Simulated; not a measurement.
**BSiH6OF: molecular dynamics (part 1 of 2)**

BSiH6OF, computed with RKS PBE0-D4/6-31G*.

It belongs to a series of runs on one base structure; here: dynamics from the highest image of the converged band.

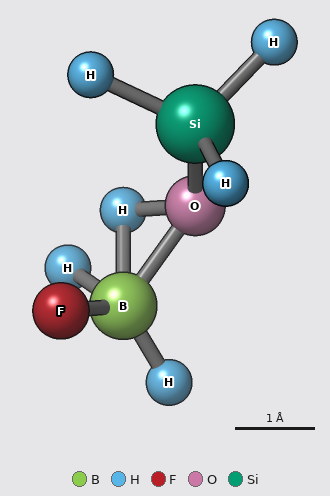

Fig. 1: The structure as given in the input (ball-and-stick view, seen at an oblique angle).

## Input
```yaml
crystal:
  periodic: [false, false, false]
  atoms:
    - { symbol: B, position_ang: [0.064386, 0.289052, 0.117497] }
    - { symbol: H, position_ang: [-0.637166, -0.639218, 0.802402] }
    - { symbol: F, position_ang: [1.38911, 0.014139, 0.208258] }
    - { symbol: H, position_ang: [-0.438255, 0.421166, -0.960055] }
    - { symbol: O, position_ang: [-0.348071, 1.4247, 1.126568] }
    - { symbol: Si, position_ang: [0.804216, 2.216084, 2.082093] }
    - { symbol: H, position_ang: [1.459256, 1.261685, 3.013811] }
    - { symbol: H, position_ang: [1.807878, 2.864361, 1.204676] }
    - { symbol: H, position_ang: [0.053982, 3.235477, 2.856026] }
    - { symbol: H, position_ang: [-0.708638, 0.275555, 1.328124] }
basis:
  gaussian: { orbitals: "6-31G*" }
hamiltonian:
  xc: pbe0
  dispersion: d4
md:
  timestep: 0.5
  n_steps: 118
  ensemble: nve
  temperature: 300.0
  initial_velocities: maxwell_boltzmann
  seed: 7282
```

Hardware: 1 thread of Arm Neoverse N1, 24 GiB of memory available, shared host.

Run as:
```bash
dft run input.yaml --threads 1 --pin off --max-ram 2048MiB --backend cpu --events-out ev --progress --plain --runs-dir out
```

## Log
```
Engine: dft, aarch64-unknown-linux-gnu
Functional definition: PBE0
  parameter a = 0.25
  parameter kappa = 0.804
  parameter beta = 0.06672455060314922
  exchange = (1 - a)*pbe_x(kappa = kappa, mu = beta*pi^2/3) + a*exact_x
  correlation = pbe_c(beta = beta)
815 factors; integrals over basis functions are off by at most 4.4e-4 eV
mean field evaluation 1: about -13403.3817 eV, gradient 4.3e1 eV
mean field evaluation 2: about -13398.7990 eV, gradient 6.7e1 eV
mean field evaluation 4: about -13406.3596 eV, gradient 3.0e0 eV
mean field evaluation 8: about -13406.3933 eV, gradient 7.9e-2 eV
mean field evaluation 16: about -13406.3933 eV, gradient 1.7e-5 eV
mean field -13406.39327534 eV, -492.6758656889 hartree, gradient 1.7e-5 eV, S^2 0.000000; 0 other end points of the search recorded, 0 dependent functions left out
the calculation of the forces begins
reference -13406.39329972 eV, -492.6758665850 hartree; 21, 21 occupied and 55, 55 virtual orbitals, 815 factors
md step     0: t =     0.00 fs  T =   300.0 K  F+E_penalty+E_count = -13406.52878167 eV  E_kin = 0.310224 eV  conserved = -13406.21855768 eV  (24 SCF iters)
these checks for a lower state are left out or cut short: starts, cluster_reference, orbital_swaps, neighbouring_geometries, increment
815 factors; integrals over basis functions are off by at most 4.4e-4 eV
mean field -13406.39150510 eV, -492.6758006338 hartree, gradient 7.9e-5 eV, S^2 0.000000; 0 other end points of the search recorded, 0 dependent functions left out
the calculation of the forces begins
reference -13406.39152952 eV, -492.6758015315 hartree; 21, 21 occupied and 55, 55 virtual orbitals, 815 factors
md step     1: t =     0.50 fs  T =   298.2 K  F+E_penalty+E_count = -13406.52693049 eV  E_kin = 0.308402 eV  conserved = -13406.21852895 eV  (26 SCF iters, 3 dispersion substeps)
[... from here on the SCF iterations and repeated set-up lines of each step are left out, up to the last step ...]
md step     2: t =     1.00 fs  T =   291.7 K  F+E_penalty+E_count = -13406.52007188 eV  E_kin = 0.301603 eV  conserved = -13406.21846881 eV  (26 SCF iters, 3 dispersion substeps)
md step     3: t =     1.50 fs  T =   281.1 K  F+E_penalty+E_count = -13406.50911650 eV  E_kin = 0.290729 eV  conserved = -13406.21838764 eV  (26 SCF iters, 3 dispersion substeps)
md step     4: t =     2.00 fs  T =   267.9 K  F+E_penalty+E_count = -13406.49531665 eV  E_kin = 0.277020 eV  conserved = -13406.21829685 eV  (26 SCF iters, 3 dispersion substeps)
md step     5: t =     2.50 fs  T =   253.2 K  F+E_penalty+E_count = -13406.48008339 eV  E_kin = 0.261875 eV  conserved = -13406.21820831 eV  (26 SCF iters, 3 dispersion substeps)
md step     6: t =     3.00 fs  T =   238.5 K  F+E_penalty+E_count = -13406.46480543 eV  E_kin = 0.246675 eV  conserved = -13406.21813085 eV  (26 SCF iters, 3 dispersion substeps)
md step     7: t =     3.50 fs  T =   225.0 K  F+E_penalty+E_count = -13406.45070644 eV  E_kin = 0.232636 eV  conserved = -13406.21807006 eV  (26 SCF iters, 3 dispersion substeps)
md step     8: t =     4.00 fs  T =   213.5 K  F+E_penalty+E_count = -13406.43875720 eV  E_kin = 0.220729 eV  conserved = -13406.21802776 eV  (26 SCF iters, 3 dispersion substeps)
md step     9: t =     4.50 fs  T =   204.7 K  F+E_penalty+E_count = -13406.42965135 eV  E_kin = 0.211650 eV  conserved = -13406.21800152 eV  (26 SCF iters, 3 dispersion substeps)
md step    10: t =     5.00 fs  T =   199.1 K  F+E_penalty+E_count = -13406.42384291 eV  E_kin = 0.205856 eV  conserved = -13406.21798677 eV  (26 SCF iters, 3 dispersion substeps)
md step    11: t =     5.50 fs  T =   196.9 K  F+E_penalty+E_count = -13406.42162665 eV  E_kin = 0.203649 eV  conserved = -13406.21797762 eV  (26 SCF iters, 3 dispersion substeps)
md step    12: t =     6.00 fs  T =   198.5 K  F+E_penalty+E_count = -13406.42323963 eV  E_kin = 0.205271 eV  conserved = -13406.21796874 eV  (26 SCF iters, 3 dispersion substeps)
md step    13: t =     6.50 fs  T =   204.0 K  F+E_penalty+E_count = -13406.42895505 eV  E_kin = 0.210998 eV  conserved = -13406.21795713 eV  (25 SCF iters, 3 dispersion substeps)
md step    14: t =     7.00 fs  T =   213.9 K  F+E_penalty+E_count = -13406.43914355 eV  E_kin = 0.221201 eV  conserved = -13406.21794221 eV  (25 SCF iters, 3 dispersion substeps)
md step    15: t =     7.50 fs  T =   228.6 K  F+E_penalty+E_count = -13406.45429442 eV  E_kin = 0.236370 eV  conserved = -13406.21792470 eV  (26 SCF iters, 3 dispersion substeps)
md step    16: t =     8.00 fs  T =   248.6 K  F+E_penalty+E_count = -13406.47501337 eV  E_kin = 0.257110 eV  conserved = -13406.21790375 eV  (25 SCF iters, 3 dispersion substeps)
md step    17: t =     8.50 fs  T =   274.8 K  F+E_penalty+E_count = -13406.50203387 eV  E_kin = 0.284159 eV  conserved = -13406.21787480 eV  (25 SCF iters, 3 dispersion substeps)
md step    18: t =     9.00 fs  T =   307.9 K  F+E_penalty+E_count = -13406.53626073 eV  E_kin = 0.318428 eV  conserved = -13406.21783261 eV  (26 SCF iters, 3 dispersion substeps)
md step    19: t =     9.50 fs  T =   349.1 K  F+E_penalty+E_count = -13406.57878413 eV  E_kin = 0.361000 eV  conserved = -13406.21778456 eV  (25 SCF iters, 3 dispersion substeps)
md step    20: t =    10.00 fs  T =   399.3 K  F+E_penalty+E_count = -13406.63068391 eV  E_kin = 0.412917 eV  conserved = -13406.21776680 eV  (26 SCF iters, 3 dispersion substeps)
md step    21: t =    10.50 fs  T =   458.9 K  F+E_penalty+E_count = -13406.69242846 eV  E_kin = 0.474584 eV  conserved = -13406.21784412 eV  (25 SCF iters, 3 dispersion substeps)
md step    22: t =    11.00 fs  T =   526.9 K  F+E_penalty+E_count = -13406.76293053 eV  E_kin = 0.544857 eV  conserved = -13406.21807398 eV  (25 SCF iters, 3 dispersion substeps)
md step    23: t =    11.50 fs  T =   599.9 K  F+E_penalty+E_count = -13406.83880351 eV  E_kin = 0.620353 eV  conserved = -13406.21845064 eV  (25 SCF iters, 3 dispersion substeps)
md step    24: t =    12.00 fs  T =   672.8 K  F+E_penalty+E_count = -13406.91457309 eV  E_kin = 0.695688 eV  conserved = -13406.21888472 eV  (25 SCF iters, 3 dispersion substeps)
md step    25: t =    12.50 fs  T =   739.6 K  F+E_penalty+E_count = -13406.98407794 eV  E_kin = 0.764831 eV  conserved = -13406.21924670 eV  (25 SCF iters, 3 dispersion substeps)
md step    26: t =    13.00 fs  T =   795.8 K  F+E_penalty+E_count = -13407.04239836 eV  E_kin = 0.822957 eV  conserved = -13406.21944087 eV  (25 SCF iters, 3 dispersion substeps)
md step    27: t =    13.50 fs  T =   839.2 K  F+E_penalty+E_count = -13407.08725222 eV  E_kin = 0.867805 eV  conserved = -13406.21944744 eV  (25 SCF iters, 3 dispersion substeps)
md step    28: t =    14.00 fs  T =   870.3 K  F+E_penalty+E_count = -13407.11924877 eV  E_kin = 0.899937 eV  conserved = -13406.21931186 eV  (25 SCF iters, 3 dispersion substeps)
md step    29: t =    14.50 fs  T =   891.6 K  F+E_penalty+E_count = -13407.14113881 eV  E_kin = 0.922029 eV  conserved = -13406.21910935 eV  (25 SCF iters, 3 dispersion substeps)
md step    30: t =    15.00 fs  T =   906.8 K  F+E_penalty+E_count = -13407.15659152 eV  E_kin = 0.937677 eV  conserved = -13406.21891406 eV  (25 SCF iters, 3 dispersion substeps)
md step    31: t =    15.50 fs  T =   918.9 K  F+E_penalty+E_count = -13407.16898788 eV  E_kin = 0.950207 eV  conserved = -13406.21878092 eV  (25 SCF iters, 3 dispersion substeps)
md step    32: t =    16.00 fs  T =   930.1 K  F+E_penalty+E_count = -13407.18052126 eV  E_kin = 0.961782 eV  conserved = -13406.21873935 eV  (25 SCF iters, 3 dispersion substeps)
md step    33: t =    16.50 fs  T =   940.9 K  F+E_penalty+E_count = -13407.19172381 eV  E_kin = 0.972934 eV  conserved = -13406.21879008 eV  (25 SCF iters, 3 dispersion substeps)
md step    34: t =    17.00 fs  T =   950.2 K  F+E_penalty+E_count = -13407.20147323 eV  E_kin = 0.982570 eV  conserved = -13406.21890342 eV  (26 SCF iters, 3 dispersion substeps)
md step    35: t =    17.50 fs  T =   955.9 K  F+E_penalty+E_count = -13407.20749323 eV  E_kin = 0.988470 eV  conserved = -13406.21902346 eV  (25 SCF iters, 3 dispersion substeps)
md step    36: t =    18.00 fs  T =   955.6 K  F+E_penalty+E_count = -13407.20726544 eV  E_kin = 0.988182 eV  conserved = -13406.21908320 eV  (25 SCF iters, 3 dispersion substeps)
md step    37: t =    18.50 fs  T =   947.8 K  F+E_penalty+E_count = -13407.19912531 eV  E_kin = 0.980097 eV  conserved = -13406.21902787 eV  (25 SCF iters, 3 dispersion substeps)
md step    38: t =    19.00 fs  T =   932.5 K  F+E_penalty+E_count = -13407.18315727 eV  E_kin = 0.964310 eV  conserved = -13406.21884718 eV  (25 SCF iters, 3 dispersion substeps)
md step    39: t =    19.50 fs  T =   911.7 K  F+E_penalty+E_count = -13407.16141049 eV  E_kin = 0.942817 eV  conserved = -13406.21859317 eV  (25 SCF iters, 3 dispersion substeps)
md step    40: t =    20.00 fs  T =   888.5 K  F+E_penalty+E_count = -13407.13717778 eV  E_kin = 0.918816 eV  conserved = -13406.21836175 eV  (25 SCF iters, 3 dispersion substeps)
md step    41: t =    20.50 fs  T =   865.9 K  F+E_penalty+E_count = -13407.11362801 eV  E_kin = 0.895393 eV  conserved = -13406.21823503 eV  (26 SCF iters, 3 dispersion substeps)
md step    42: t =    21.00 fs  T =   845.6 K  F+E_penalty+E_count = -13407.09261483 eV  E_kin = 0.874387 eV  conserved = -13406.21822804 eV  (25 SCF iters, 3 dispersion substeps)
md step    43: t =    21.50 fs  T =   827.9 K  F+E_penalty+E_count = -13407.07443129 eV  E_kin = 0.856146 eV  conserved = -13406.21828569 eV  (25 SCF iters, 3 dispersion substeps)
md step    44: t =    22.00 fs  T =   812.5 K  F+E_penalty+E_count = -13407.05856648 eV  E_kin = 0.840235 eV  conserved = -13406.21833102 eV  (25 SCF iters, 3 dispersion substeps)
md step    45: t =    22.50 fs  T =   799.2 K  F+E_penalty+E_count = -13407.04478225 eV  E_kin = 0.826463 eV  conserved = -13406.21831964 eV  (24 SCF iters, 3 dispersion substeps)
md step    46: t =    23.00 fs  T =   788.6 K  F+E_penalty+E_count = -13407.03373011 eV  E_kin = 0.815472 eV  conserved = -13406.21825792 eV  (25 SCF iters, 3 dispersion substeps)
md step    47: t =    23.50 fs  T =   782.0 K  F+E_penalty+E_count = -13407.02682135 eV  E_kin = 0.808635 eV  conserved = -13406.21818641 eV  (24 SCF iters, 3 dispersion substeps)
md step    48: t =    24.00 fs  T =   780.8 K  F+E_penalty+E_count = -13407.02558371 eV  E_kin = 0.807435 eV  conserved = -13406.21814882 eV  (24 SCF iters, 3 dispersion substeps)
md step    49: t =    24.50 fs  T =   786.0 K  F+E_penalty+E_count = -13407.03094204 eV  E_kin = 0.812768 eV  conserved = -13406.21817398 eV  (24 SCF iters, 3 dispersion substeps)
md step    50: t =    25.00 fs  T =   797.3 K  F+E_penalty+E_count = -13407.04273701 eV  E_kin = 0.824470 eV  conserved = -13406.21826749 eV  (25 SCF iters, 3 dispersion substeps)
md step    51: t =    25.50 fs  T =   813.5 K  F+E_penalty+E_count = -13407.05960762 eV  E_kin = 0.841195 eV  conserved = -13406.21841265 eV  (24 SCF iters, 3 dispersion substeps)
md step    52: t =    26.00 fs  T =   832.3 K  F+E_penalty+E_count = -13407.07922151 eV  E_kin = 0.860644 eV  conserved = -13406.21857797 eV  (24 SCF iters, 3 dispersion substeps)
md step    53: t =    26.50 fs  T =   851.0 K  F+E_penalty+E_count = -13407.09876845 eV  E_kin = 0.880047 eV  conserved = -13406.21872150 eV  (24 SCF iters, 3 dispersion substeps)
md step    54: t =    27.00 fs  T =   867.3 K  F+E_penalty+E_count = -13407.11562576 eV  E_kin = 0.896826 eV  conserved = -13406.21879972 eV  (25 SCF iters, 3 dispersion substeps)
md step    55: t =    27.50 fs  T =   879.3 K  F+E_penalty+E_count = -13407.12805064 eV  E_kin = 0.909268 eV  conserved = -13406.21878301 eV  (24 SCF iters, 3 dispersion substeps)
md step    56: t =    28.00 fs  T =   886.8 K  F+E_penalty+E_count = -13407.13566443 eV  E_kin = 0.916989 eV  conserved = -13406.21867550 eV  (24 SCF iters, 3 dispersion substeps)
md step    57: t =    28.50 fs  T =   890.6 K  F+E_penalty+E_count = -13407.13943966 eV  E_kin = 0.920913 eV  conserved = -13406.21852690 eV  (24 SCF iters, 3 dispersion substeps)
md step    58: t =    29.00 fs  T =   892.2 K  F+E_penalty+E_count = -13407.14103052 eV  E_kin = 0.922613 eV  conserved = -13406.21841724 eV  (25 SCF iters, 3 dispersion substeps)
md step    59: t =    29.50 fs  T =   892.8 K  F+E_penalty+E_count = -13407.14168114 eV  E_kin = 0.923271 eV  conserved = -13406.21841003 eV  (24 SCF iters, 3 dispersion substeps)
md step    60: t =    30.00 fs  T =   892.5 K  F+E_penalty+E_count = -13407.14137036 eV  E_kin = 0.922865 eV  conserved = -13406.21850560 eV  (25 SCF iters, 3 dispersion substeps)
md step    61: t =    30.50 fs  T =   889.9 K  F+E_penalty+E_count = -13407.13882930 eV  E_kin = 0.920190 eV  conserved = -13406.21863916 eV  (25 SCF iters, 3 dispersion substeps)
md step    62: t =    31.00 fs  T =   883.6 K  F+E_penalty+E_count = -13407.13245979 eV  E_kin = 0.913735 eV  conserved = -13406.21872496 eV  (25 SCF iters, 3 dispersion substeps)
md step    63: t =    31.50 fs  T =   873.1 K  F+E_penalty+E_count = -13407.12151897 eV  E_kin = 0.902808 eV  conserved = -13406.21871109 eV  (24 SCF iters, 3 dispersion substeps)
md step    64: t =    32.00 fs  T =   858.9 K  F+E_penalty+E_count = -13407.10680731 eV  E_kin = 0.888206 eV  conserved = -13406.21860108 eV  (25 SCF iters, 3 dispersion substeps)
md step    65: t =    32.50 fs  T =   843.4 K  F+E_penalty+E_count = -13407.09054560 eV  E_kin = 0.872106 eV  conserved = -13406.21843954 eV  (24 SCF iters, 3 dispersion substeps)
md step    66: t =    33.00 fs  T =   829.1 K  F+E_penalty+E_count = -13407.07563964 eV  E_kin = 0.857356 eV  conserved = -13406.21828399 eV  (24 SCF iters, 3 dispersion substeps)
md step    67: t =    33.50 fs  T =   818.7 K  F+E_penalty+E_count = -13407.06475019 eV  E_kin = 0.846568 eV  conserved = -13406.21818200 eV  (24 SCF iters, 3 dispersion substeps)
md step    68: t =    34.00 fs  T =   813.6 K  F+E_penalty+E_count = -13407.05952296 eV  E_kin = 0.841364 eV  conserved = -13406.21815890 eV  (24 SCF iters, 3 dispersion substeps)
md step    69: t =    34.50 fs  T =   814.2 K  F+E_penalty+E_count = -13407.06017839 eV  E_kin = 0.841965 eV  conserved = -13406.21821292 eV  (24 SCF iters, 3 dispersion substeps)
md step    70: t =    35.00 fs  T =   819.3 K  F+E_penalty+E_count = -13407.06554501 eV  E_kin = 0.847229 eV  conserved = -13406.21831593 eV  (24 SCF iters, 3 dispersion substeps)
md step    71: t =    35.50 fs  T =   826.9 K  F+E_penalty+E_count = -13407.07353453 eV  E_kin = 0.855117 eV  conserved = -13406.21841799 eV  (24 SCF iters, 3 dispersion substeps)
md step    72: t =    36.00 fs  T =   835.0 K  F+E_penalty+E_count = -13407.08195508 eV  E_kin = 0.863489 eV  conserved = -13406.21846607 eV  (24 SCF iters, 3 dispersion substeps)
md step    73: t =    36.50 fs  T =   842.2 K  F+E_penalty+E_count = -13407.08937220 eV  E_kin = 0.870938 eV  conserved = -13406.21843454 eV  (24 SCF iters, 3 dispersion substeps)
md step    74: t =    37.00 fs  T =   848.3 K  F+E_penalty+E_count = -13407.09556029 eV  E_kin = 0.877209 eV  conserved = -13406.21835167 eV  (24 SCF iters, 3 dispersion substeps)
md step    75: t =    37.50 fs  T =   853.8 K  F+E_penalty+E_count = -13407.10116378 eV  E_kin = 0.882870 eV  conserved = -13406.21829385 eV  (23 SCF iters, 3 dispersion substeps)
md step    76: t =    38.00 fs  T =   859.1 K  F+E_penalty+E_count = -13407.10666968 eV  E_kin = 0.888336 eV  conserved = -13406.21833383 eV  (24 SCF iters, 3 dispersion substeps)
md step    77: t =    38.50 fs  T =   863.5 K  F+E_penalty+E_count = -13407.11142672 eV  E_kin = 0.892949 eV  conserved = -13406.21847820 eV  (24 SCF iters, 3 dispersion substeps)
md step    78: t =    39.00 fs  T =   865.4 K  F+E_penalty+E_count = -13407.11356533 eV  E_kin = 0.894907 eV  conserved = -13406.21865784 eV  (24 SCF iters, 3 dispersion substeps)
md step    79: t =    39.50 fs  T =   862.8 K  F+E_penalty+E_count = -13407.11096146 eV  E_kin = 0.892182 eV  conserved = -13406.21877933 eV  (24 SCF iters, 3 dispersion substeps)
md step    80: t =    40.00 fs  T =   854.6 K  F+E_penalty+E_count = -13407.10251690 eV  E_kin = 0.883726 eV  conserved = -13406.21879108 eV  (24 SCF iters, 3 dispersion substeps)
md step    81: t =    40.50 fs  T =   841.5 K  F+E_penalty+E_count = -13407.08883653 eV  E_kin = 0.870130 eV  conserved = -13406.21870652 eV  (24 SCF iters, 3 dispersion substeps)
md step    82: t =    41.00 fs  T =   825.2 K  F+E_penalty+E_count = -13407.07195598 eV  E_kin = 0.853374 eV  conserved = -13406.21858215 eV  (24 SCF iters, 3 dispersion substeps)
md step    83: t =    41.50 fs  T =   808.4 K  F+E_penalty+E_count = -13407.05442729 eV  E_kin = 0.835947 eV  conserved = -13406.21848033 eV  (24 SCF iters, 3 dispersion substeps)
md step    84: t =    42.00 fs  T =   792.8 K  F+E_penalty+E_count = -13407.03831046 eV  E_kin = 0.819866 eV  conserved = -13406.21844404 eV  (25 SCF iters, 3 dispersion substeps)
md step    85: t =    42.50 fs  T =   779.4 K  F+E_penalty+E_count = -13407.02447210 eV  E_kin = 0.805985 eV  conserved = -13406.21848707 eV  (24 SCF iters, 3 dispersion substeps)
md step    86: t =    43.00 fs  T =   767.6 K  F+E_penalty+E_count = -13407.01234716 eV  E_kin = 0.793751 eV  conserved = -13406.21859654 eV  (24 SCF iters, 3 dispersion substeps)
md step    87: t =    43.50 fs  T =   755.6 K  F+E_penalty+E_count = -13407.00013929 eV  E_kin = 0.781401 eV  conserved = -13406.21873850 eV  (24 SCF iters, 3 dispersion substeps)
md step    88: t =    44.00 fs  T =   741.2 K  F+E_penalty+E_count = -13406.98536437 eV  E_kin = 0.766496 eV  conserved = -13406.21886825 eV  (24 SCF iters, 3 dispersion substeps)
md step    89: t =    44.50 fs  T =   722.1 K  F+E_penalty+E_count = -13406.96560416 eV  E_kin = 0.746669 eV  conserved = -13406.21893561 eV  (27 SCF iters, 3 dispersion substeps)
md step    90: t =    45.00 fs  T =   696.7 K  F+E_penalty+E_count = -13406.93933725 eV  E_kin = 0.720439 eV  conserved = -13406.21889861 eV  (28 SCF iters, 3 dispersion substeps)
md step    91: t =    45.50 fs  T =   665.2 K  F+E_penalty+E_count = -13406.90663671 eV  E_kin = 0.687893 eV  conserved = -13406.21874326 eV  (28 SCF iters, 3 dispersion substeps)
md step    92: t =    46.00 fs  T =   629.5 K  F+E_penalty+E_count = -13406.86943149 eV  E_kin = 0.650931 eV  conserved = -13406.21850098 eV  (25 SCF iters, 3 dispersion substeps)
md step    93: t =    46.50 fs  T =   592.6 K  F+E_penalty+E_count = -13406.83106407 eV  E_kin = 0.612817 eV  conserved = -13406.21824703 eV  (25 SCF iters, 3 dispersion substeps)
md step    94: t =    47.00 fs  T =   558.1 K  F+E_penalty+E_count = -13406.79518578 eV  E_kin = 0.577119 eV  conserved = -13406.21806630 eV  (24 SCF iters, 3 dispersion substeps)
```

The PBE0-D4/6-31G* dynamics run behind this (10 atoms in its input) needed 9.4 min of wall time on one thread of Arm Neoverse N1. The machine was shared, so the time is rough. The program was a development build.
